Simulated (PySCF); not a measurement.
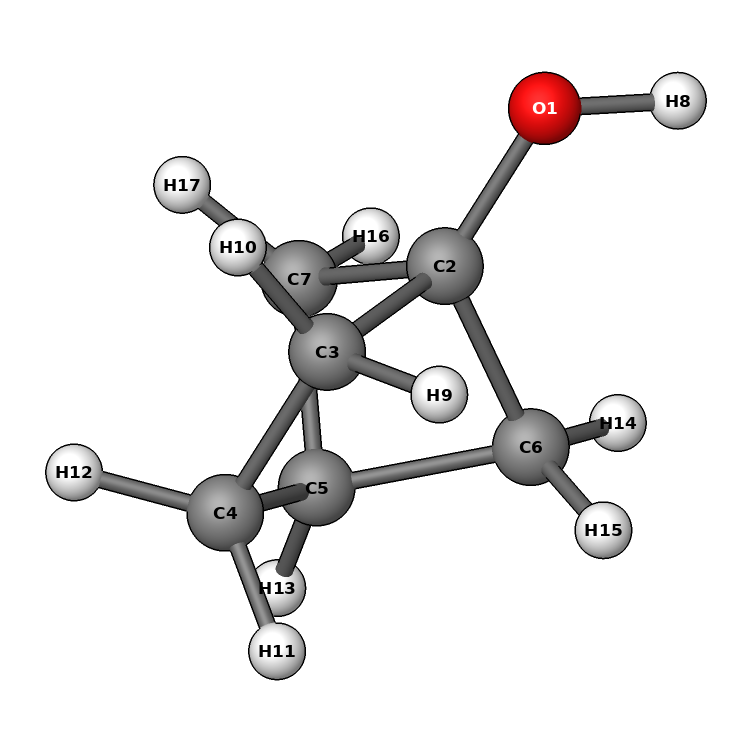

The questions are on isotropic NMR shieldings of the C atoms. Geometry: a frame of a GFN2-xTB molecular-dynamics simulation, not a minimum. Method: GIAO PBE0/pcSseg-1 NMR shielding, non-relativistic, gas phase (PySCF 2.14.0).

Question: Which C atom is the most shielded (lowest chemical shift)?

Answer: C4 (149.0 ppm).

Question: Which C atom is the least shielded (highest chemical shift)?

Answer: C2 (99.6 ppm).

Question: How wide is the range of C shifts?

Answer: 49.4 ppm.

Give the isotropic NMR shieldings of the C atoms atom by atom.

```tsv
atom	σ (ppm)
C2	99.6
C3	138.6
C4	149.0
C5	144.7
C6	131.8
C7	141.5
```

Cost: the PBE0/pcSseg-1 NMR shielding run behind this (17 atoms in its input) needed 59 s (wall time) on one thread (processor not recorded).
